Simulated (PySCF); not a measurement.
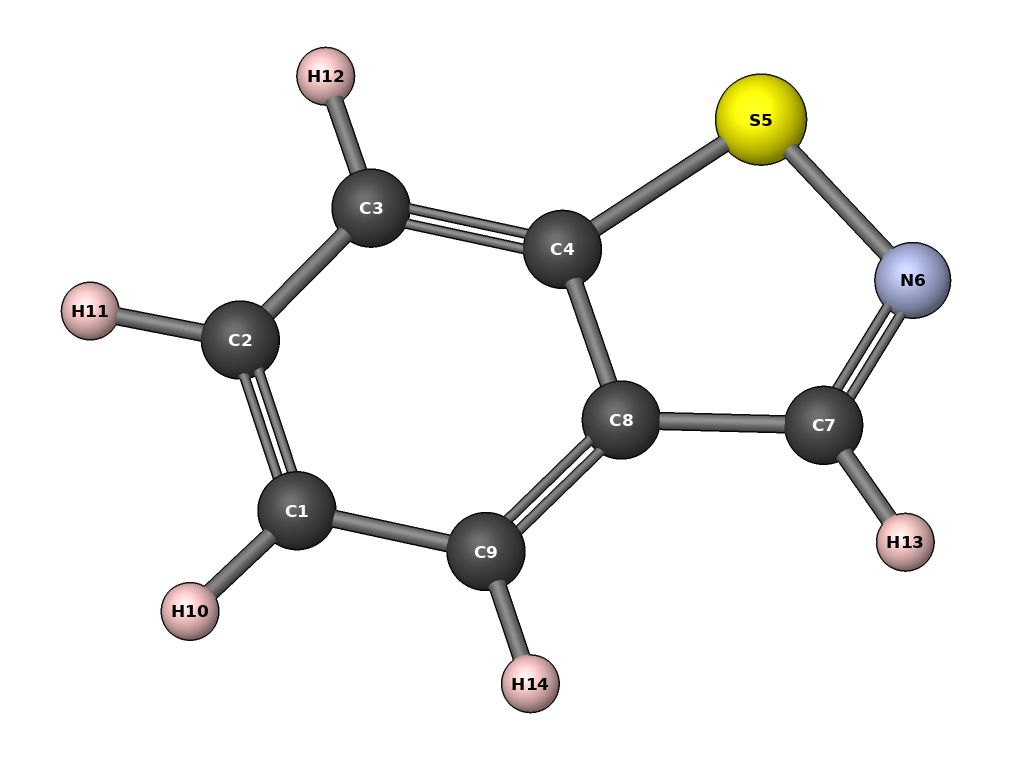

The questions are on isotropic NMR shieldings of the H atoms. The geometry was computed by an optimisation with PBE0-D3(BJ)/def2-SVP. No frequency run is at hand to confirm it as a minimum. Level of theory: GIAO PBE0/pcSseg-1 NMR shielding, non-relativistic, IEF-PCM benzene (PySCF 2.14.0).

Give the isotropic NMR shieldings of the H atoms atom by atom.

```csv
atom,σ (ppm)
H10,23.56
H11,23.50
H12,23.06
H13,22.33
H14,22.93
```

Time and hardware: the PBE0/pcSseg-1 NMR shielding run behind this (14 atoms in its input) needed 41 s on one thread (processor not recorded).
